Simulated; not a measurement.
## Geometry relaxation of EuNi₅

EuNi₅ (P6/mmm, 6 atoms in the cell), set up with DFT, PBEsol, plane waves, PAW.

The structure was built on a prototype by a generator; it need not be a known phase.

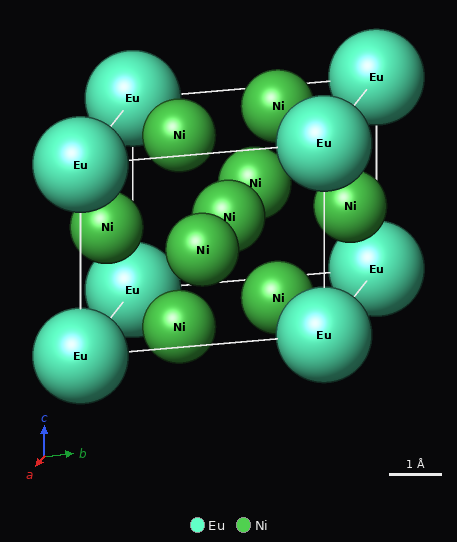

Figure 1. The input geometry (spheres-only view of the cell of the calculation, seen slightly off an axis). An atom can appear more than once, as a periodic image.

Input file:
```yaml
crystal:
  lattice:
    - [4.98908489, 0.0, 0.0]
    - [-2.49454244, 4.32067425, 0.0]
    - [0.0, 0.0, 3.86111787]
  atoms:
    - { symbol: Eu, position: [0.0, 0.0, 0.0], spin: 7.14 }
    - { symbol: Ni, position: [0.3333333333, 0.6666666667, 0.0], spin: -0.51 }
    - { symbol: Ni, position: [0.6666666667, 0.3333333333, 0.0], spin: -0.51 }
    - { symbol: Ni, position: [0.5, 0.0, 0.5], spin: -0.55 }
    - { symbol: Ni, position: [0.5, 0.5, 0.5], spin: -0.55 }
    - { symbol: Ni, position: [0.0, 0.5, 0.5], spin: -0.55 }
basis:
  ecutwfc: 420
kpoints:
  mp_grid: { grid: [9, 9, 8], shift: [0.5, 0.5, 0.5] }
hamiltonian:
  xc: pbesol
  pseudopotentials: { kind: paw, source: jth }
scf:
  occupations: { method: gaussian, width: 0.05 }
  lower_state_search: "off"
output:
  forces: true
  eigenvalues: true
  stress: true
magnetization:
  spin_polarized: true
relax:
  adjacent_minimum: "off"
  f_tol: 0.005
  max_steps: 80
  cell: { stress_tol: 0.05 }
```

Hardware: 8 threads of Arm Neoverse V2, 24 GiB of memory available, shared host.

Launched with:
```bash
dft run input.yaml --threads 8 --pin off --max-ram 14336MiB --backend cpu --events-out ev --progress --plain --runs-dir out
```

Log:
```
Error: inconsistent input (hamiltonian.pseudopotentials.source, hamiltonian.xc, hamiltonian.pseudopotentials.xc_functional): this build's library has no table of `source: jth` for `kind: paw` and the PBEsol files: it has one for `kind: paw` and the PBE files, or for `kind: paw` and the LDA files. Leave `source` out
```

Outcome:

- outcome: refused by the program
- space group (tolerance 0.01 Å): P6/mmm (191)

Diagnosis:

Settings chosen away from the usual ones: kpoints.mp_grid.shift set to [0.5, 0.5, 0.5]; hamiltonian.pseudopotentials set to {"kind": "paw", "source": "jth"}. The program refused the input: “inconsistent input (hamiltonian.pseudopotentials.source, hamiltonian.xc, hamiltonian.pseudopotentials.xc_functional): this build's library has no table of `source: jth` for `kind: paw` and the PBEsol files: it has one for `kind: paw` and the PBE files, or for `kind: paw` and the LDA files. Leave `source` out”
